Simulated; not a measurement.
# Structure of SbAs

SbAs, orthorhombic, space group Pmm2 (No. 25); a = 3.885 Å, b = 7.791 Å and c = 7.594 Å. The picture shows the structure after relaxing cell and atoms with PBEsol.

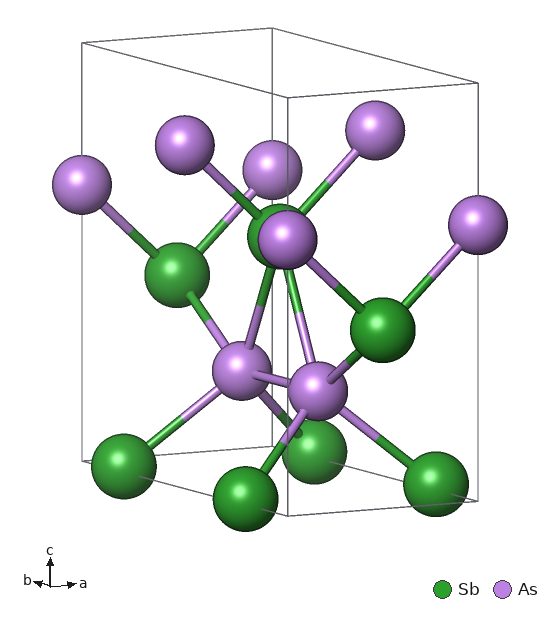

The frame is the conventional cell.

Of the 4 Sb atoms in the cell, 2 have four As and one Sb neighbours, three at 2.73 Å and two at 3.12–3.18 Å. 1 has four As neighbours, two at 2.63 Å and two at 2.83 Å, at the corners of a distorted tetrahedron. The other 1 has four As neighbours, two at 2.64 Å and two at 3.00 Å. Of the 4 As atoms in the cell, 2 have four Sb and one As neighbours, 2.73–3.00 Å away. 1 has four Sb neighbours, two at 2.63 Å and two at 3.12 Å. The other 1 has four Sb neighbours, 2.64–2.73 Å away, at the corners of a distorted tetrahedron. The bonds link all atoms into one three-dimensional net.

With 4 formula units in a cell of 229.9 Å³ the density is 5.68 g/cm³. This arrangement was built for the calculation; it isn't taken from a measured crystal.

Cost of the run (cell relaxation, PBEsol, SbAs, 8 atoms, k-mesh 10×6×6, cutoff 420 eV): 5.3 min of wall time on 4 threads of Arm Neoverse V2, shared host.
